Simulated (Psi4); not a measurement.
**C3H6O2 (ethyl formate): wB97X/6-31G(d) (spherical functions)**

What is the vertical singlet–triplet gap of C3H6O2 (ethyl formate) at wB97X/6-31G* (spherical functions)? 

The results are computed with Psi4 1.11.

### 1 The structure to begin with

The species is C3H6O2 (11 atoms), meant as a singlet with charge 0. As SMILES, `CCOC=O`. The coordinates come from a PBE0-D4/def2-TZVP relaxation. This is one conformer, not always the lowest.

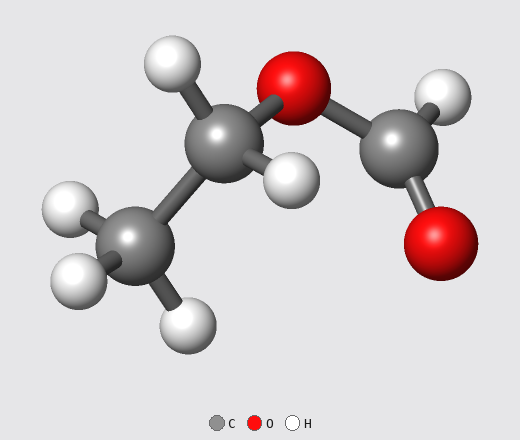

Viewed from a chosen angle; carbon grey, oxygen red, hydrogen white.

### 2 The energy at wB97X/6-31G(d) (spherical functions)

Input file job.inp:

```
memory 1.6 GB

molecule {
  C     -0.299500    -0.524900     1.232400
  C      0.160800     0.664100     0.426200
  O     -0.490700     0.711500    -0.855000
  C      0.057300    -0.014800    -1.824100
  O      1.038300    -0.694200    -1.733000
  H      0.156600    -0.494600     2.224600
  H     -0.004700    -1.457900     0.750600
  H     -1.384300    -0.515300     1.354300
  H      1.240500     0.642300     0.270000
  H     -0.114700     1.603600     0.905800
  H     -0.534200     0.107100    -2.743600
  symmetry c1
}

set globals {
  puream true
  e_convergence 1e-09
  d_convergence 1e-08
  scf_type pk
  dft_radial_points 99
  dft_spherical_points 590
}

e, wfn = energy('wb97x/6-31G*', return_wfn=True)
oeprop(wfn, 'QUADRUPOLE', 'WIBERG_LOWDIN_INDICES', 'DIPOLE', title='WB97X')
print_variables()
```

Started as:

```sh
$ psi4 -i job.inp -o job.out -n 1
```

job.out:

```text
[...]
  Running in c1 symmetry.
[...]
  Nuclear repulsion =  181.403757946155991
[...]
  Multiplicity = 1
[...]
  Nalpha       = 20
  Nbeta        = 20
[...]
    Number of basis functions: 82
[...]
   @RKS iter   1:  -268.13727582021301   -6.51476e-01   7.71772e-03 DIIS/ADIIS
[...]
   @RKS iter  13:  -268.30879028140208   -1.25056e-12   2.82828e-09 DIIS
[...]
    Orbital Energies [Eh]
    ---------------------
    Doubly Occupied:
       1A    -19.261445     2A    -19.206569     3A    -10.395065
       4A    -10.323429     5A    -10.259685     6A     -1.239357
       7A     -1.149078     8A     -0.909484     9A     -0.796975
      10A     -0.696490    11A     -0.651721    12A     -0.594731
      13A     -0.573878    14A     -0.557828    15A     -0.516039
      16A     -0.494158    17A     -0.479673    18A     -0.446626
      19A     -0.405576    20A     -0.383814
[...]
  @RKS Final Energy:  -268.30879028140208
   => Energetics <=
    Nuclear Repulsion Energy =            181.4037579461559915
    One-Electron Energy =                -724.1529075812665042
    Two-Electron Energy =                 299.4051995500137195
    DFT Exchange-Correlation Energy =     -24.9648401963053388
    Empirical Dispersion Energy =           0.0000000000000000
    VV10 Nonlocal Energy =                  0.0000000000000000
    Total Energy =                       -268.3087902814020822
[...]
 Multipole Moments:
 ------------------------------------------------------------------------------------
     Multipole            Electronic (a.u.)      Nuclear  (a.u.)        Total (a.u.)
 ------------------------------------------------------------------------------------
 L = 1.  Multiply by 2.5417464519 to convert [e a0] to [Debye]
 Dipole X            :          0.7163894           -1.1411861           -0.4247967
 Dipole Y            :          0.6149273           -0.2333987            0.3815286
 Dipole Z            :         -5.1956044            5.6661711            0.4705667
 Magnitude           :                                                    0.7398982
 L = 2.  Multiply by 1.3450342976 to convert [e a0^2] to [Debye ang]
 Quadrupole XX       :        -76.5152348           52.8048383          -23.7103965
 Quadrupole XY       :         22.6923537          -20.8652326            1.8271210
[...]
```

It took 18 s on 1 thread of Intel Xeon 6975P-C (Granite Rapids), shared host; peak memory 1 GiB.

### 3 The triplet at the same level

Input file job.py:

```python
import psi4

psi4.set_memory('1600 MB')
psi4.set_num_threads(1)
psi4.core.set_output_file('output.dat', False)

molecule = psi4.geometry("""
0 3
C
C 1 1.508494
O 2 1.438114 1 111.3381
C 3 1.329274 2 116.40589 1 -84.69994
O 4 1.196764 3 126.34292 2 -0.3895
H 1 1.092431 2 109.64217 3 -175.95495
H 1 1.090655 6 108.1857 2 120.98287
H 1 1.09167 7 108.9926 6 -117.49911
H 2 1.091158 3 108.74724 4 38.24195
H 2 1.090219 9 109.28325 3 -113.41309
H 4 1.100096 5 124.56029 3 179.69431
units angstrom
symmetry c1
""")

psi4.set_options({
    'basis': '6-31G*',
    'reference': 'uks',
    'puream': True,
    'e_convergence': 1e-09,
    'd_convergence': 1e-08,
    'scf_type': 'pk',
    'dft_radial_points': 99,
    'dft_spherical_points': 590,
    'maxiter': 100,
})

E, wfn = psi4.energy('wb97x', return_wfn=True)
psi4.oeprop(wfn, 'DIPOLE', 'MULLIKEN_CHARGES', 'QUADRUPOLE')
print(f'total energy {E:.8f} hartree = {E * 27.211386:.5f} eV')
```

Started as:

```sh
$ python job.py
```

output.dat, cut to the lines that bear on the results:

```text
[...]
  Running in c1 symmetry.
[...]
  Nuclear repulsion =  181.403792921117940
[...]
  Multiplicity = 3
[...]
  Nalpha       = 21
  Nbeta        = 19
[...]
    Number of basis functions: 82
[...]
   @UKS iter   1:  -267.96307718431797   -4.77276e-01   6.06486e-03 DIIS/ADIIS
[...]
   @UKS iter  22:  -268.10442776087285   -5.85487e-12   5.04269e-09 DIIS
[...]
   @S^2 Observed:                2.005544289E+00
[...]
  @UKS Final Energy:  -268.10442776087285
   => Energetics <=
    Nuclear Repulsion Energy =            181.4037929211179403
    One-Electron Energy =                -723.8788520284019796
    Two-Electron Energy =                 299.3544380062947994
    DFT Exchange-Correlation Energy =     -24.9838066598835340
    Empirical Dispersion Energy =           0.0000000000000000
    VV10 Nonlocal Energy =                  0.0000000000000000
    Total Energy =                       -268.1044277608728521
[...]
 Multipole Moments:
 ------------------------------------------------------------------------------------
     Multipole            Electronic (a.u.)      Nuclear  (a.u.)        Total (a.u.)
 ------------------------------------------------------------------------------------
 L = 1.  Multiply by 2.5417464519 to convert [e a0] to [Debye]
 Dipole X            :         -2.7353942            2.9432795            0.2078852
 Dipole Y            :         -3.1862855            3.4817839            0.2954984
 Dipole Z            :          3.4043997           -3.5604139           -0.1560142
 Magnitude           :                                                    0.3935429
 L = 2.  Multiply by 1.3450342976 to convert [e a0^2] to [Debye ang]
 Quadrupole XX       :       -152.4287207          128.8449948          -23.5837259
 Quadrupole XY       :        -68.6377042           69.8100350            1.1723308
[...]
  Mulliken Charges: (a.u.)
   Center  Symbol    Alpha    Beta     Spin     Total
[...]
```

Standard output:

```text
total energy -268.10442776 hartree = -7295.49307 eV
```

Wall time 39 s (1 thread of Intel Xeon 6975P-C (Granite Rapids), shared host); peak memory 1 GiB.

### 4 What came out

At wB97X/6-31G* (spherical functions):

| quantity | value |
| --- | --- |
| singlet: total energy | -268.30879 Eh |
| singlet: dipole moment | 1.88 D |
| singlet: HOMO energy | -10.44 eV |
| singlet: LUMO energy | 3.04 eV |
| singlet: HOMO–LUMO gap | 13.48 eV |
| triplet: total energy | -268.10443 Eh |
| triplet: dipole moment | 1.00 D |
| triplet: HOMO energy (highest over α and β) | -4.89 eV |
| triplet: LUMO energy (lowest over α and β) | -2.59 eV |
| triplet: ⟨S²⟩ | 2.006 |
| vertical energy of the triplet above the singlet | 5.561 eV |

In words: At this shape the triplet lies 5.56 eV (537 kJ/mol) above the singlet. Mulliken charges (triplet) run from -0.49 on C1 to +0.21 on H11; they depend strongly on the basis.
